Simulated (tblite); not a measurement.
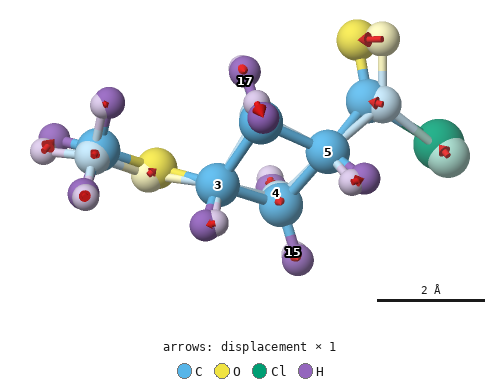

A relaxation of C$_{6}$H$_{9}$ClO$_{2}$. The starting structure is drawn faded, the final one solid; red arrows show the displacements, at their true length. The two geometries are superimposed by the best rigid fit.

Style: ball-and-stick. Shown from a free direction.

Level of theory: tblite 0.8.0, GFN2-xTB geometry optimisation, gas phase. 

Question: Which element moves most?

Answer: Oxygen: up to 0.56 Å, against 0.40 Å for hydrogen.

Question: What happened in the run?

Answer: Over 78 geometry steps the energy falls by 0.360 eV. The largest move after the best rigid fit is that of an O atom, 0.56 Å. By element the largest moves are O 0.56 Å, H 0.40 Å, Cl 0.32 Å, C 0.31 Å. Some distances before and after: C–O 1.460 → 1.398 Å, C–C 1.546 → 1.487 Å, C–O 1.231 → 1.183 Å, C–Cl 1.751 → 1.777 Å. Bond angles that change, for instance: C–C–O 124.8° → 129.2°, C–C–H 114.9° → 110.6°, O–C–Cl 124.0° → 119.9°.
